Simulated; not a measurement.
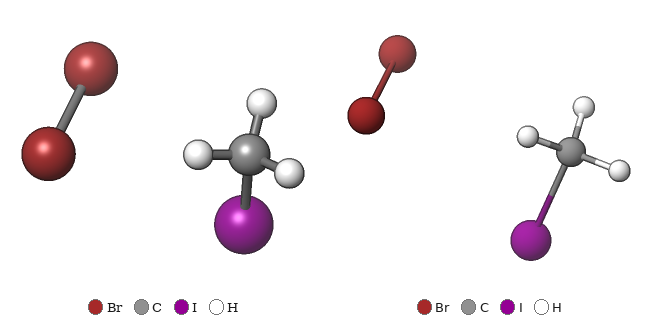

Figure made from data computed with an electronic-structure code.

The same structure drawn twice, from different directions.

Identify the structure.

Formula CH₃Br₂I. As SMILES it reads `BrBr.CI`. Judged by distances it falls into 2 fragments: Br2, CH3I. It has no ring. Among its groups: C–I bond. This geometry has C1 symmetry. Coordination: 1 C tetrahedral.

Cost: the run behind this (7 atoms in its input) took 14 s of wall time on one NVIDIA H100 GPU, with 3 threads (processor not recorded). The GPU was shared with other jobs. The program was a development build.
